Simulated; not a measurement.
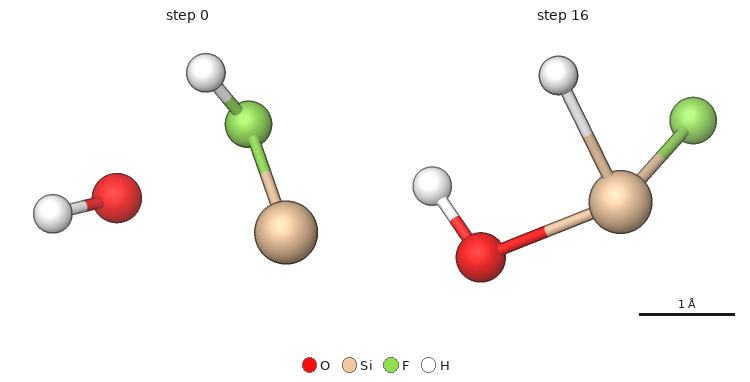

The structure of SiH2OF (charge −1) before (left) and after (right) a relaxation, at one scale.

The picture is a ball-and-stick view, seen at a tilt.

These are results of RKS PBE-D4/def2-SVPD, not measurements.

Input file:
```yaml
crystal:
  periodic: [false, false, false]
  atoms:
    - {symbol: O, position_ang: [-0.969295, -0.733756, 0.172217]}
    - {symbol: Si, position_ang: [0.081149, 1.643980, -0.127917]}
    - {symbol: F, position_ang: [0.298961, 0.251373, 0.817313]}
    - {symbol: H, position_ang: [-0.874532, -0.849957, -0.776369]}
    - {symbol: H, position_ang: [0.970899, -0.073418, 0.296630]}
basis:
  gaussian: {orbitals: def2-SVPD}
total_charge: -1
hamiltonian: {xc: pbe, dispersion: d4}
relax: {f_tol: 0.03, max_steps: 250}
```

Run as
```bash
dft run in.yaml --threads 2 --pin off --events-out ev --progress --plain --max-ram 4352MiB
```

Question: Describe what moved and what it gained.

Answer: F3 moves most after the best rigid fit: 0.93 Å. Largest moves by element: F 0.93 Å, O 0.89 Å, H 0.81 Å, Si 0.68 Å. Some distances before and after: F3–H5 0.910 → 2.438 Å, O1–F3 1.731 → 2.708 Å, O1–Si2 2.617 → 1.789 Å, Si2–H5 1.980 → 1.593 Å. New bonds form, among them: O1–Si2 (2.62 → 1.79 Å), Si2–H5 (1.98 → 1.59 Å). Bonds break, among them: F3–H5 (0.91 → 2.44 Å). The energy falls by 945.2 kJ/mol in 16 geometry steps. The largest force component goes from 9 to 0.0048 eV/Å. The run took 22 s on 2 threads of Arm Neoverse V1, with other jobs on the host.
